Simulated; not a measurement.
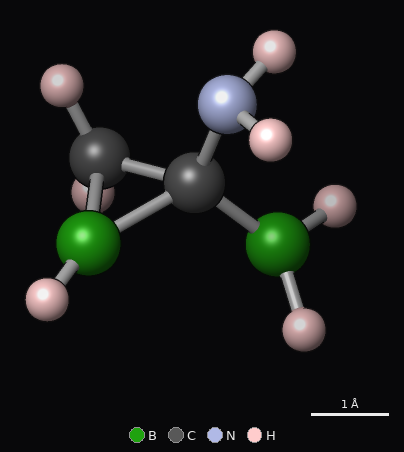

C2H7B2N, before the relaxation. A ball-and-stick model, seen at a tilt.

The run was meant to prepare an end point of a later path (torsion) calculation, from a guessed geometry; whether the relaxed structure still is that end point isn't judged here.

Computed with RKS B3LYP-D4/6-31G*.

The input:
```yaml
crystal:
  periodic: [false, false, false]
  atoms:
    - { symbol: B, position_ang: [-1.1831, 0.9308, 0.183] }
    - { symbol: C, position_ang: [0.01, -0.0238, 0.1058] }
    - { symbol: "N", position_ang: [0.3681, -0.728, 1.3074] }
    - { symbol: B, position_ang: [1.3298, 0.42, -0.8241] }
    - { symbol: C, position_ang: [0.2119, -0.7978, -1.1501] }
    - { symbol: H, position_ang: [-1.0452, 2.1492, 0.3146] }
    - { symbol: H, position_ang: [-2.2811, 0.544, 0.3941] }
    - { symbol: H, position_ang: [0.6315, -0.0026, 2.0583] }
    - { symbol: H, position_ang: [-0.4137, -1.2804, 1.6816] }
    - { symbol: H, position_ang: [2.2056, 1.0701, -1.0443] }
    - { symbol: H, position_ang: [-0.4579, -0.5534, -1.9749] }
    - { symbol: H, position_ang: [0.701, -1.7832, -1.0174] }
basis:
  gaussian: { orbitals: "6-31G*" }
hamiltonian:
  xc: b3lyp
  dispersion: d4
relax:
  f_tol: 0.015
  max_steps: 40
```

Launched with:
```bash
dft run input.yaml --threads 1 --pin off --max-ram 2048MiB --backend cpu --events-out ev --progress --plain --runs-dir out
```

### Where does the relaxation end?

After 27 accepted moves (28 points after the start) the energy has fallen by 56.1 kcal/mol. Largest force component: 5.1 eV/Å at the start, 0.013 eV/Å at the end. The line search rejected the trial step at point 22 of the run, counted from 0. The largest move after the best rigid fit is that of H7, 1.68 Å. By element the largest moves are H 1.68 Å, B 0.72 Å, C 0.54 Å, N 0.32 Å. Some distances before and after: N3–B4 2.605 → 1.569 Å, B4–C5 1.685 → 1.560 Å, C2–N3 1.438 → 1.520 Å, B4–H10 1.113 → 1.184 Å. New bonds form: N3–B4 (2.61 → 1.57 Å). Bond angles that change, for instance: N3–C2–B4 113.4° → 59.5°, N3–C2–C5 114.6° → 95.8°, C2–B4–H10 152.3° → 135.7°. The run took 3.6 min on 1 thread of Intel(R) Xeon(R) Platinum 8488C (Sapphire Rapids), with other jobs on the host, peak memory 0.19 GiB.

Final geometry:

```xyz
12

B    -1.2543    1.0932    0.1717
C    -0.5034   -0.1668    0.0069
N     0.5087   -0.5605    1.0706
B     1.0947    0.0939   -0.2291
C     0.2312   -0.8203   -1.1521
H    -1.7830    1.6010   -0.7733
H    -1.3091    1.6162    1.2527
H     0.4496   -0.0224    1.9324
H     0.5881   -1.5636    1.2490
H     1.8068    1.0401   -0.2409
H    -0.0498   -0.4521   -2.1369
H     0.2974   -1.9139   -1.1169
```

The end point in the same view:

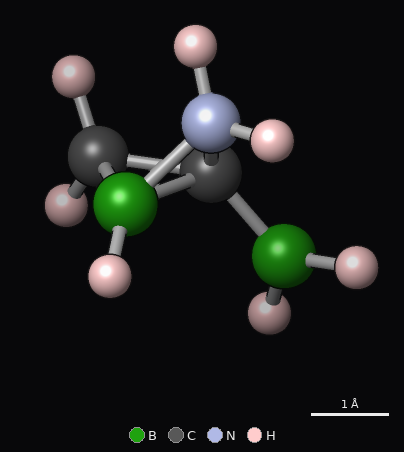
